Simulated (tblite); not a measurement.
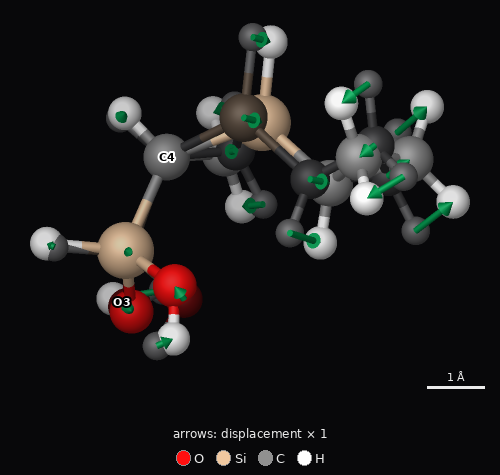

A relaxation of C$_{5}$H$_{12}$O$_{2}$Si$_{2}$. The starting structure is drawn faded, the final one solid; green arrows show the displacements, at their true length. The two geometries are superimposed by the best rigid fit.

Style: ball-and-stick. Shown from a free direction.

Method: GFN2-xTB geometry optimisation, gas phase (tblite 0.8.0). 

Q: What did the optimiser do to the structure, and how much energy did it gain?

A: Over 164 geometry steps the energy falls by 85.3 kJ/mol. An H atom moves most after the best rigid fit: 1.09 Å. Largest moves by element: H 1.09 Å, C 0.60 Å, Si 0.54 Å, O 0.35 Å. Some distances before and after: O–Si 1.734 → 1.624 Å, O–Si 1.719 → 1.638 Å, C–Si 1.837 → 1.889 Å, H–O 0.997 → 0.954 Å. Bond angles that change, for instance: Si–O–H 107.6° → 118.5°, C–Si–C 110.3° → 120.3°, Si–C–C 110.5° → 120.0°. Among other motions, torsion angles change about O–Si by about 75°, C–Si by about 45°, O–Si by about 30°.

Timing: the GFN2-xTB geometry optimisation behind this (21 atoms in its input) took 2.7 s (wall time) on one thread of Arm Neoverse N1, with a peak memory of 0.18 GiB. The host was shared, so the time is rough.
